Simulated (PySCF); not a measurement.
Run report: C$_{3}$H$_{5}$AlFO (charge +1), geometry relaxation

The run: geometry relaxation of C$_{3}$H$_{5}$AlFO, charge +1. Method and program: PBE0-D3(BJ)/def2-SVP geometry optimisation, gas phase (PySCF 2.14.0).

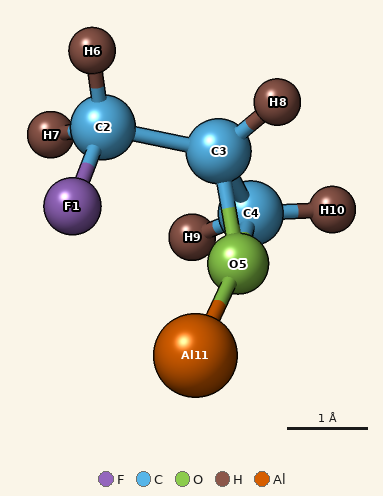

*The input geometry (ball-and-stick view, seen at a tilt; atoms are numbered from 1 in the order of the input). Sticks mark near contacts.*

Bond lengths as drawn: Al–O 1.81 Å, C–C 1.46 to 1.52 Å, C–F 1.40 Å, C–H 1.08 to 1.09 Å and C–O 1.44 Å.

Results in brief

| quantity | value |
| --- | --- |
| outcome | converged |
| total energy | −533.822758 hartree |
| point group | C1 |
| hardware | 1 CPU thread, shared host |
| wall time | 29 s |
| peak memory | 0.48 GiB |

Input file
```
{"job": {"xc": "PBE0", "basis": "def2-SVP", "d3": "d3bj", "grid": 1, "kind": "geom"}, "charge": 1, "multiplicity": 1}
F      1.942714     0.140609    -0.964327
C      1.426659     0.270669     0.325452
C     -0.078661     0.256955     0.137642
C     -0.868907    -0.960735     0.274738
O     -0.424255    -0.524963    -1.021035
H      1.791918     1.216142     0.732497
H      1.800886    -0.579612     0.903488
H     -0.581320     1.219657     0.183483
H     -0.401389    -1.875894     0.618912
H     -1.941436    -0.894088     0.426388
Al     0.331097    -0.535395    -2.665896
```

The first line tells a small driver script what to run in PySCF; the rest is the geometry in Å.

Run as:
```bash
OMP_NUM_THREADS=1 python <driver script> task.json out
```

Output
```
step   0  E = -533.81243820  max force = 0.039114
step   1  E = -533.82186945  max force = 0.004302
step   2  E = -533.82258813  max force = 0.002650
step   3  E = -533.82267161  max force = 0.001712
step   4  E = -533.82272336  max force = 0.000574
step   5  E = -533.82274173  max force = 0.000389
step   6  E = -533.82275757  max force = 0.000242
step   7  E = -533.82275816  max force = 0.000136
optimisation converged
```

Trajectory as extended XYZ (Å, eV, eV/Å), 8 frames, from step=0 to step=7
```
11
Properties=species:S:1:pos:R:3:forces:R:3 step=0 energy=-14525.77632
F     1.9427    0.1406   -0.9643    0.2842   0.1348  -0.1547
C     1.4267    0.2707    0.3255   -0.0775  -0.2163  -0.4114
C    -0.0787    0.2570    0.1376    0.5362   0.1790   0.7546
C    -0.8689   -0.9607    0.2747   -0.1566  -0.0017   0.5272
O    -0.4243   -0.5250   -1.0210   -1.1038  -0.0030   0.9993
H     1.7919    1.2161    0.7325   -0.0302   0.1354   0.1945
H     1.8009   -0.5796    0.9035   -0.0036  -0.0838   0.1933
H    -0.5813    1.2197    0.1835   -0.2744   0.2243  -0.0909
H    -0.4014   -1.8759    0.6189    0.2560  -0.3182   0.0705
H    -1.9414   -0.8941    0.4264   -0.3350   0.0747  -0.0711
Al    0.3311   -0.5354   -2.6659    0.9046  -0.1252  -2.0113
11
Properties=species:S:1:pos:R:3:forces:R:3 step=1 energy=-14526.03296
F     1.8842    0.2689   -1.0707    0.0835   0.0920   0.1157
C     1.4371    0.2481    0.2608   -0.2154   0.0858   0.1161
C    -0.0733    0.2587    0.1850   -0.0295  -0.0021  -0.2212
C    -0.8871   -0.9491    0.3632    0.1643  -0.0398  -0.0903
O    -0.4973   -0.5184   -0.9629   -0.2082   0.0149   0.0416
H     1.8175    1.1462    0.7673    0.0617  -0.0614  -0.0447
H     1.8340   -0.6573    0.7392    0.0417  -0.0345  -0.0620
H    -0.5849    1.2280    0.2325    0.0785  -0.0001   0.0452
H    -0.4042   -1.8789    0.6815   -0.0460  -0.0015   0.0273
H    -1.9623   -0.8552    0.5408    0.0158   0.0020   0.0778
Al    0.4296   -0.5737   -2.7826    0.0536  -0.0552  -0.0054
11
Properties=species:S:1:pos:R:3:forces:R:3 step=2 energy=-14526.05251
F     1.8851    0.4538   -1.0513   -0.0916  -0.0441   0.0375
C     1.4244    0.2392    0.2595    0.0280   0.1232  -0.1363
C    -0.0779    0.2610    0.1672    0.0708  -0.0546   0.0310
C    -0.8868   -0.9446    0.3686    0.0357   0.0045   0.0063
O    -0.5112   -0.5295   -0.9661   -0.0598   0.0181  -0.0549
H     1.8170    1.0496    0.8887   -0.0211  -0.0326   0.0275
H     1.8247   -0.7290    0.5909   -0.0370  -0.0264   0.0289
H    -0.5754    1.2367    0.2153    0.0176  -0.0001  -0.0002
H    -0.4073   -1.8714    0.7007   -0.0092   0.0115  -0.0045
H    -1.9582   -0.8441    0.5694    0.0285  -0.0021  -0.0037
Al    0.4590   -0.6024   -2.7834    0.0379   0.0026   0.0685
11
Properties=species:S:1:pos:R:3:forces:R:3 step=3 energy=-14526.05478
F     1.8504    0.4561   -1.0861    0.0367   0.0251  -0.0699
C     1.4182    0.2472    0.2323   -0.0116  -0.0754   0.0880
C    -0.0831    0.2597    0.1714    0.0373   0.0838   0.0066
C    -0.8743   -0.9507    0.3829   -0.0615  -0.0575   0.0050
O    -0.5394   -0.5236   -0.9601    0.0052   0.0403   0.0542
H     1.8219    1.0537    0.8577    0.0000   0.0152  -0.0013
H     1.8203   -0.7230    0.5598    0.0011   0.0222  -0.0053
H    -0.5827    1.2327    0.2410   -0.0127   0.0011  -0.0059
H    -0.3830   -1.8764    0.6986    0.0115  -0.0041  -0.0115
H    -1.9395   -0.8575    0.6139    0.0008  -0.0120  -0.0124
Al    0.4856   -0.5979   -2.7536   -0.0068  -0.0386  -0.0476
11
Properties=species:S:1:pos:R:3:forces:R:3 step=4 energy=-14526.05619
F     1.8558    0.4554   -1.0776    0.0062   0.0008  -0.0001
C     1.4189    0.2485    0.2416    0.0065  -0.0126   0.0059
C    -0.0823    0.2616    0.1751   -0.0028   0.0120  -0.0071
C    -0.8760   -0.9523    0.3750    0.0051  -0.0165   0.0008
O    -0.5313   -0.5174   -0.9617   -0.0217   0.0295   0.0100
H     1.8192    1.0581    0.8654    0.0027   0.0047  -0.0019
H     1.8211   -0.7197    0.5731    0.0044   0.0029  -0.0032
H    -0.5841    1.2335    0.2444   -0.0035   0.0001  -0.0003
H    -0.3840   -1.8788    0.6876    0.0025  -0.0002  -0.0021
H    -1.9430   -0.8630    0.5979   -0.0063  -0.0030  -0.0012
Al    0.4799   -0.6063   -2.7619    0.0070  -0.0177  -0.0009
11
Properties=species:S:1:pos:R:3:forces:R:3 step=5 energy=-14526.05669
F     1.8533    0.4526   -1.0794    0.0021  -0.0039   0.0105
C     1.4182    0.2499    0.2419    0.0074   0.0127  -0.0089
C    -0.0836    0.2634    0.1784   -0.0081  -0.0058  -0.0085
C    -0.8750   -0.9536    0.3725    0.0104  -0.0060  -0.0027
O    -0.5350   -0.5086   -0.9617   -0.0188   0.0200   0.0012
H     1.8198    1.0625    0.8613    0.0012  -0.0018  -0.0014
H     1.8218   -0.7166    0.5755    0.0036  -0.0037   0.0001
H    -0.5868    1.2341    0.2551    0.0015   0.0006   0.0015
H    -0.3795   -1.8808    0.6773   -0.0010   0.0000   0.0010
H    -1.9418   -0.8689    0.5983   -0.0036  -0.0005   0.0023
Al    0.4828   -0.6147   -2.7594    0.0054  -0.0116   0.0048
11
Properties=species:S:1:pos:R:3:forces:R:3 step=6 energy=-14526.05712
F     1.8509    0.4399   -1.0850   -0.0023  -0.0040   0.0092
C     1.4182    0.2511    0.2395    0.0027   0.0081  -0.0124
C    -0.0850    0.2679    0.1825   -0.0031  -0.0118   0.0005
C    -0.8749   -0.9519    0.3695    0.0080   0.0090  -0.0004
O    -0.5456   -0.4910   -0.9616   -0.0048   0.0020  -0.0091
H     1.8243    1.0686    0.8493   -0.0002  -0.0019   0.0010
H     1.8216   -0.7130    0.5806   -0.0011  -0.0004   0.0011
H    -0.5872    1.2378    0.2738    0.0028  -0.0001  -0.0001
H    -0.3755   -1.8815    0.6607   -0.0030  -0.0005   0.0021
H    -1.9403   -0.8718    0.6043    0.0012   0.0026   0.0015
Al    0.4879   -0.6369   -2.7521   -0.0001  -0.0030   0.0067
11
Properties=species:S:1:pos:R:3:forces:R:3 step=7 energy=-14526.05714
F     1.8532    0.4275   -1.0884   -0.0021  -0.0028   0.0030
C     1.4204    0.2465    0.2371   -0.0019   0.0070  -0.0054
C    -0.0830    0.2711    0.1822   -0.0006  -0.0069   0.0007
C    -0.8782   -0.9448    0.3709    0.0029   0.0064  -0.0009
O    -0.5506   -0.4849   -0.9610    0.0037  -0.0008  -0.0046
H     1.8314    1.0642    0.8432    0.0000  -0.0019   0.0004
H     1.8194   -0.7182    0.5817   -0.0013  -0.0016   0.0015
H    -0.5801    1.2433    0.2753    0.0029   0.0011  -0.0001
H    -0.3823   -1.8768    0.6605   -0.0030  -0.0010   0.0017
H    -1.9425   -0.8600    0.6088    0.0018   0.0030   0.0008
Al    0.4868   -0.6487   -2.7485   -0.0025  -0.0025   0.0028
```

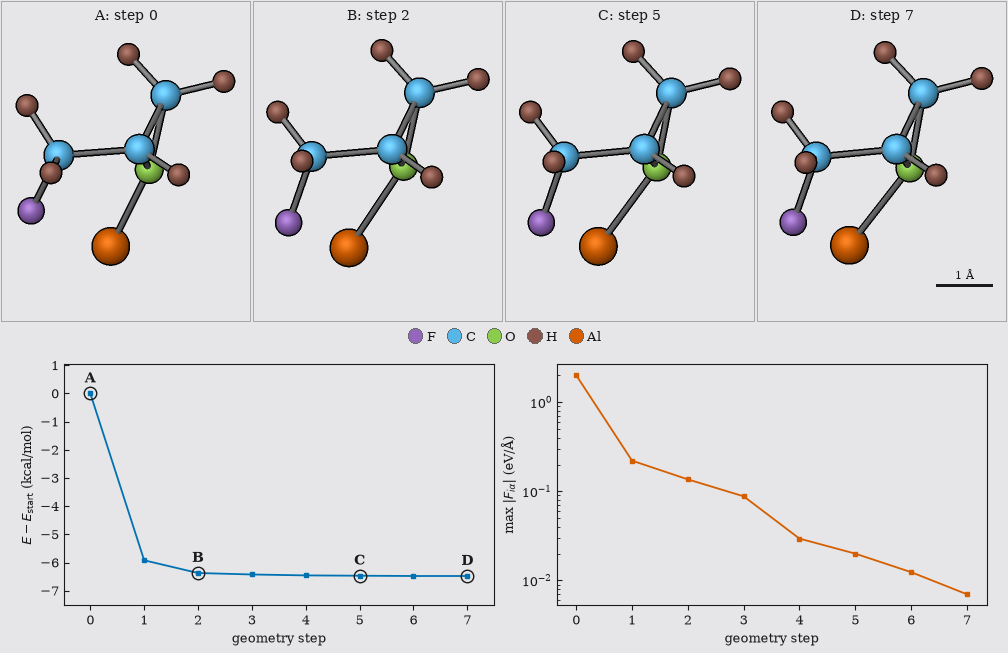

*Frames of the relaxation (ball-and-stick view, seen at a tilt) above the curves, on which the letters mark them (steps are counted from 0).*

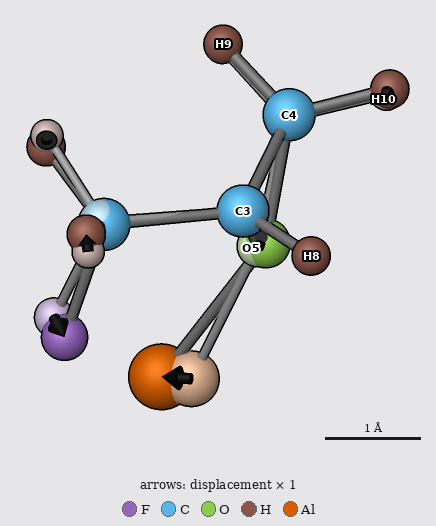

*Start (faint) and end (solid) with the displacements as black arrows, at true length (ball-and-stick view, seen at a tilt). The two geometries are laid on each other by the best rigid fit.*

The energy falls by 6.48 kcal/mol in 7 geometry steps. Largest force component: 2 eV/Å at the start, 0.007 eV/Å at the end. The atom that moves furthest after the best rigid fit is Al11 (0.34 Å). By element the largest moves are Al 0.34 Å, F 0.28 Å, H 0.26 Å, O 0.09 Å, C 0.07 Å. Distances before and after: O5–Al11 1.810 → 2.073 Å, C2–C3 1.517 → 1.505 Å, C4–H9 1.084 → 1.095 Å, F1–C2 1.395 → 1.406 Å. Among the angles that change: C4–O5–Al11 161.2° → 151.9°, C3–O5–Al11 129.4° → 124.1°. (Atoms are counted from 1 in the order of the input.)

Hardware: one thread of Arm Neoverse V2. The machine was shared with other jobs.
